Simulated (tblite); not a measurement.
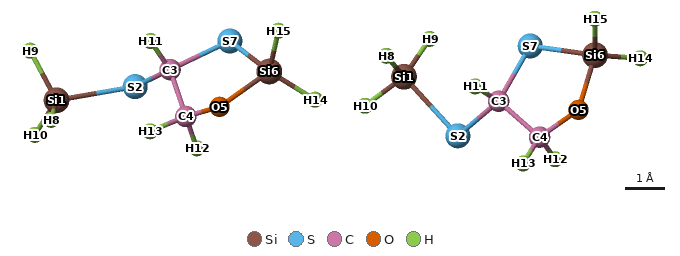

Two geometries of C$_{2}$H$_{8}$OS$_{2}$Si$_{2}$, drawn at one scale. One is the start of a relaxation, the other its converged end. A ball-and-stick model, seen at a tilt.

Level of theory: tblite 0.8.0, GFN2-xTB geometry optimisation, gas phase. 

Question: Which geometry has the lower energy?

Answer: The right one is the relaxed one. The largest move after the best rigid fit is that of H9, 1.86 Å. By element the largest moves are H 1.86 Å, S 1.56 Å, C 0.96 Å, Si 0.67 Å, O 0.54 Å. Near-neighbour distances that change, for instance: O5–Si6 1.698 → 1.624 Å, C4–H13 1.141 → 1.094 Å, C3–C4 1.476 → 1.522 Å, Si6–H15 1.483 → 1.449 Å. Among the angles between lasting bonds that change: Si1–S2–C3 111.2° → 100.1°, S2–Si1–H10 109.9° → 101.5°, S2–C3–S7 105.7° → 113.5°. Among other motions, torsion angles change about S2–C3 by about 100°. Over 179 geometry steps the energy falls by 53.9 kJ/mol.

Run time: the GFN2-xTB geometry optimisation behind this (15 atoms in its input) took 1.6 s (wall time) on one thread of Arm Neoverse V1, with a peak memory of 0.18 GiB. The host was shared, so the time is rough.
